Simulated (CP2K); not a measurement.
# C3H9SSi− (SMILES C[SiH-]CSC): PM3

Aim: the vertical electron affinity of C3H9SSi− at PM3, from 2 runs. 

Program for the calculation: CP2K 2026.2.

6 further runs of the same task are left out: 3 that didn't finish, 3 set aside as unsound or not needed.

### 1 The system as given

C3H9SSi−: 14 atoms, total charge -1, spin state singlet. As SMILES, `C[SiH-]CSC`. The shape is that of a GFN2-xTB optimisation. This is one conformer, not always the lowest.

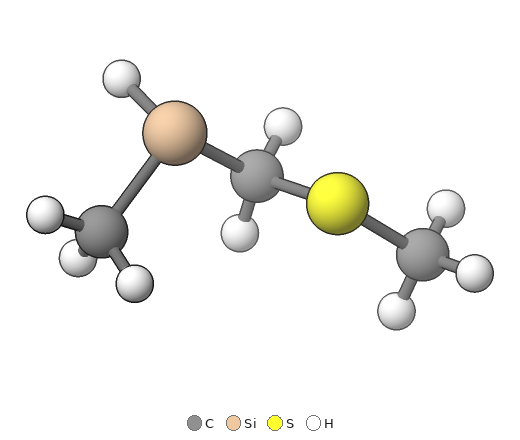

Viewed from a chosen angle; carbon grey, silicon light orange, sulfur yellow, hydrogen white.

### 2 Energy and forces at PM3

calc.inp reads:

```
&GLOBAL
    PROJECT calc
    RUN_TYPE ENERGY_FORCE
    PRINT_LEVEL MEDIUM
&END GLOBAL
&FORCE_EVAL
    METHOD QUICKSTEP
    &DFT
        CHARGE -1
        MULTIPLICITY 1
        # Quickstep
        &QS
            METHOD PM3
            EPS_DEFAULT 1.0E-10
            &SE
                &COULOMB
                    CUTOFF [angstrom] 50
                    RC_RANGE [angstrom] 0
                &END COULOMB
                &EXCHANGE
                    CUTOFF [angstrom] 50
                    RC_RANGE [angstrom] 0
                &END EXCHANGE
            &END SE
        &END QS
        &POISSON
            PERIODIC NONE
            POISSON_SOLVER ANALYTIC
        &END POISSON
        &SCF
            SCF_GUESS ATOMIC
            EPS_SCF 1.0E-06
            MAX_SCF 150
            ADDED_MOS 2
            &DIAGONALIZATION
                ALGORITHM STANDARD
            &END DIAGONALIZATION
            &MIXING
                METHOD DIRECT_P_MIXING
                ALPHA 0.4
            &END MIXING
        &END SCF
        # extra output
        &PRINT
            &MOMENTS
                PERIODIC F
                REFERENCE COM
                MAX_MOMENT 1
            &END MOMENTS
            &MO ON
                ENERGIES T
                OCCUPATION_NUMBERS T
                NDIGITS 6
                &EACH
                    QS_SCF 0
                &END EACH
                ADD_LAST NUMERIC
            &END MO
            &HIRSHFELD OFF
            &END HIRSHFELD
        &END PRINT
    &END DFT
    &SUBSYS
        # vacuum box
        &CELL
            ABC [angstrom] 21.3 21.9 18.9
            PERIODIC NONE
        &END CELL
        &COORD
            C      8.711925    12.638830     9.886525
            Si    10.334935    12.508040    10.899075
            C     11.495005    11.694120     9.592865
            S     11.315565    10.027520    10.208965
            C     12.286775     9.018110     8.994605
            H      7.976985    13.218170    10.446775
            H      8.828075    13.118180     8.908705
            H      8.281015    11.652600     9.715565
            H     10.837385    13.919900    10.792755
            H     11.200645    11.730910     8.537275
            H     12.543855    11.986690     9.689025
            H     12.224355     7.980100     9.305945
            H     13.323015     9.350020     8.997845
            H     11.859435     9.137560     8.000925
        &END COORD
    &END SUBSYS
    &PRINT
        &FORCES ON
        &END FORCES
    &END PRINT
&END FORCE_EVAL
```

Command:

```sh
$ OMP_NUM_THREADS=1 cp2k.psmp -i calc.inp > calc.out 2>&1
```

Output:

```text
CP2K| version string:                                       CP2K version 2026.2
[...]
 GLOBAL| Method name                                                        CP2K
[...]
 GLOBAL| Run type                                                   ENERGY_FORCE
[...]
                             - Atoms:                                         14
[...]
                             - Spherical basis functions:                     29
[...]
 Number of electrons:                                                         32
[...]
     1 P_Mix/Diag. 0.40E+00    0.0     0.84277649       -20.3120216660 -2.03E+01
[...]
    16 DIIS/Diag.  0.87E-07    0.0     0.00000034       -27.7309712230 -3.48E-12
  *** SCF run converged in    16 steps ***
  Core-core repulsion energy [eV]:                           2033.50978331447322
  Core Hamiltonian energy [eV]:                             -1128.08983223001906
  Two-electron integral energy [eV]:                        -3320.03610749724930
  Electronic energy [eV]:                                   -2788.10788597864348
  Total energy [eV]:                                         -754.59810266417048
  Atomic reference energy [eV]:                               752.73688565913949
  Heat of formation [kcal/mol]:                               -42.92068717065985
[...]
 SE_DIPOLE| Moment [Debye]         -2.27233717       3.04190319       6.03847291
 SE_DIPOLE| Derivative [a.u.]       0.00000000       0.00000000       0.00000000
 ENERGY| Total FORCE_EVAL ( QS ) energy [hartree]            -27.730971223000296
 FORCES| Atomic forces [hartree/bohr]
 FORCES|   Atom     x               y               z               |f|
 FORCES|      1  2.59223807E-04  4.55471945E-03  9.24035546E-04   4.65472963E-03
 FORCES|      2  7.99153753E-05 -1.05321439E-02 -1.16423161E-02   1.56995530E-02
 FORCES|      3  1.71389216E-03 -9.92859873E-03  2.97799406E-03   1.05063289E-02
 FORCES|      4  2.25673978E-03 -9.61681276E-03 -5.01008310E-04   9.89075182E-03
 FORCES|      5 -1.29031614E-02  1.65344647E-02  1.49341023E-02   2.57469902E-02
 FORCES|      6 -1.51687601E-03  1.60969014E-03  1.23736560E-03   2.53438135E-03
 FORCES|      7  8.64830948E-04 -6.81278336E-04  1.32277701E-03   1.72099150E-03
 FORCES|      8  4.40529899E-04 -2.81917598E-03 -6.28578898E-06   2.85339435E-03
 FORCES|      9  1.14022800E-03  5.36123679E-03  1.12619296E-03   5.59564924E-03
 FORCES|     10 -2.03089611E-04  7.04992580E-03  8.16297270E-04   7.09993243E-03
 FORCES|     11  6.18631814E-04  7.67682106E-03 -2.69506460E-03   8.15963603E-03
 FORCES|     12  1.22813973E-03 -4.20202039E-03 -7.93739455E-04   4.44919373E-03
 FORCES|     13  3.57187810E-03 -2.48714911E-03 -3.46561387E-03   5.56369512E-03
[...]
```

Wall time 0.28 s (1 thread of Arm Neoverse V1, shared host).

### 3 Doublet [C3H9SSi]2−

calc.inp reads:

```
&global
    project_name calc
    run_type ENERGY_FORCE
    print_level MEDIUM
&end global

&force_eval
    method QS
    &dft
        charge -2
        multiplicity 2
        uks T
        &qs
            method PM3
            eps_default 1.0E-10
            &se
                &coulomb
                    cutoff [angstrom] 50
                    rc_range [angstrom] 0
                &end coulomb
                &exchange
                    cutoff [angstrom] 50
                    rc_range [angstrom] 0
                &end exchange
            &end se
        &end qs
        &poisson
            periodic NONE
            poisson_solver ANALYTIC
        &end poisson
        &scf
            scf_guess ATOMIC
            eps_scf 1.0E-06
            max_scf 150
            &diagonalization
                algorithm STANDARD
            &end diagonalization
            &mixing
                method DIRECT_P_MIXING
                alpha 0.4
            &end mixing
        &end scf
        &print
            &moments
                periodic F
                reference COM
                max_moment 1
            &end moments
            &mo ON
                energies T
                occupation_numbers T
                ndigits 6
                &each
                    qs_scf 0
                &end each
                add_last NUMERIC
            &end mo
            &hirshfeld OFF
            &end hirshfeld
        &end print
    &end dft
    &subsys
        &cell
            abc [angstrom] 21.3 21.9 18.9
            periodic NONE
        &end cell
        &coord
            C      8.711925    12.638830     9.886525
            Si    10.334935    12.508040    10.899075
            C     11.495005    11.694120     9.592865
            S     11.315565    10.027520    10.208965
            C     12.286775     9.018110     8.994605
            H      7.976985    13.218170    10.446775
            H      8.828075    13.118180     8.908705
            H      8.281015    11.652600     9.715565
            H     10.837385    13.919900    10.792755
            H     11.200645    11.730910     8.537275
            H     12.543855    11.986690     9.689025
            H     12.224355     7.980100     9.305945
            H     13.323015     9.350020     8.997845
            H     11.859435     9.137560     8.000925
        &end coord
    &end subsys
    &print
        &forces ON
        &end forces
    &end print
&end force_eval
```

Command:

```sh
$ OMP_NUM_THREADS=1 cp2k.psmp -i calc.inp -o calc.out
```

Output:

```text
CP2K| version string:                                       CP2K version 2026.2
[...]
 GLOBAL| Method name                                                        CP2K
[...]
 GLOBAL| Run type                                                   ENERGY_FORCE
[...]
                             - Atoms:                                         14
[...]
                             - Spherical basis functions:                     29
[...]
 Number of electrons:                                                         17
[...]
     1 P_Mix/Diag. 0.40E+00    0.0     0.42151027       -20.3228730452 -2.03E+01
[...]
    33 DIIS/Diag.  0.17E-06    0.0     0.00000043       -27.5813642802  8.24E-13
  *** SCF run converged in    33 steps ***
  Core-core repulsion energy [eV]:                           2033.50978331447322
  Core Hamiltonian energy [eV]:                             -1154.36244968223173
  Two-electron integral energy [eV]:                        -3259.34884869821735
  Electronic energy [eV]:                                   -2784.03687403134063
  Total energy [eV]:                                         -750.52709071686741
  Atomic reference energy [eV]:                               752.73688565913949
  Heat of formation [kcal/mol]:                                50.95908600243235
[...]
 SE_DIPOLE| Moment [Debye]          0.47243890      -0.15966910       5.27793874
 SE_DIPOLE| Derivative [a.u.]       0.00000000       0.00000000       0.00000000
 ENERGY| Total FORCE_EVAL ( QS ) energy [hartree]            -27.581364280231369
 FORCES| Atomic forces [hartree/bohr]
 FORCES|   Atom     x               y               z               |f|
 FORCES|      1 -3.88839002E-03  5.97907357E-03 -3.05192632E-04   7.13877022E-03
 FORCES|      2  4.44192594E-03 -6.50956289E-03 -1.02490255E-02   1.29285590E-02
 FORCES|      3 -7.79208975E-03 -1.69296582E-03  1.88605130E-02   2.04768588E-02
 FORCES|      4 -2.35727570E-04 -2.50845236E-03 -1.03316247E-03   2.72310951E-03
 FORCES|      5 -1.24021924E-03 -8.46082213E-03  3.23650767E-03   9.14322901E-03
 FORCES|      6 -2.35130009E-03  2.02275921E-03  7.69625969E-04   3.19569884E-03
 FORCES|      7  7.54681664E-04 -5.74602836E-04  8.65729688E-04   1.28421210E-03
 FORCES|      8  1.54618927E-03 -3.12640962E-03  2.14517025E-04   3.49444644E-03
 FORCES|      9  2.12547791E-04  1.26114755E-02 -8.93289379E-04   1.26448589E-02
 FORCES|     10 -2.82726005E-04  6.27565313E-03  1.77431356E-03   6.52778253E-03
 FORCES|     11  2.39098887E-04  6.13407887E-03 -2.88202921E-03   6.78160632E-03
 FORCES|     12  3.24443859E-03 -6.12854078E-03 -3.36516360E-03   7.70777010E-03
 FORCES|     13  2.96728636E-03 -2.03075348E-03 -3.28886921E-03   4.87292609E-03
[...]
```

Run time: 0.34 s. Hardware: 1 thread of Arm Neoverse V1, shared host.

### 4 Summary of results

Level: PM3.

| quantity | value |
| --- | --- |
| singlet C3H9SSi−: total energy | -27.73097 Eh |
| singlet C3H9SSi−: HOMO energy | -2.63 eV |
| singlet C3H9SSi−: LUMO energy | 4.57 eV |
| singlet C3H9SSi−: HOMO–LUMO gap | 7.20 eV |
| singlet C3H9SSi−: heat of formation at this unrelaxed shape | -42.9 kcal/mol |
| singlet C3H9SSi−: largest force on an atom | 1.324 eV/Å |
| doublet [C3H9SSi]2−: total energy | -27.58136 Eh |
| doublet [C3H9SSi]2−: HOMO energy (highest over α and β) | 3.65 eV |
| doublet [C3H9SSi]2−: heat of formation at this unrelaxed shape | 51.0 kcal/mol |
| doublet [C3H9SSi]2−: largest force on an atom | 1.053 eV/Å |
| vertical electron affinity (to the doublet dianion) | -4.071 eV |

**Reading.** The dianion lies 4.07 eV (393 kJ/mol) above the anion: the electron isn't bound at this level. The largest force (singlet C3H9SSi−) is 1.32 eV/Å: the shape isn't a stationary point for this species at this level. The HOMO (doublet [C3H9SSi]2−) lies at positive energy, 3.65 eV: the electron is unbound at this level or held by a compact basis; values depend on the basis.
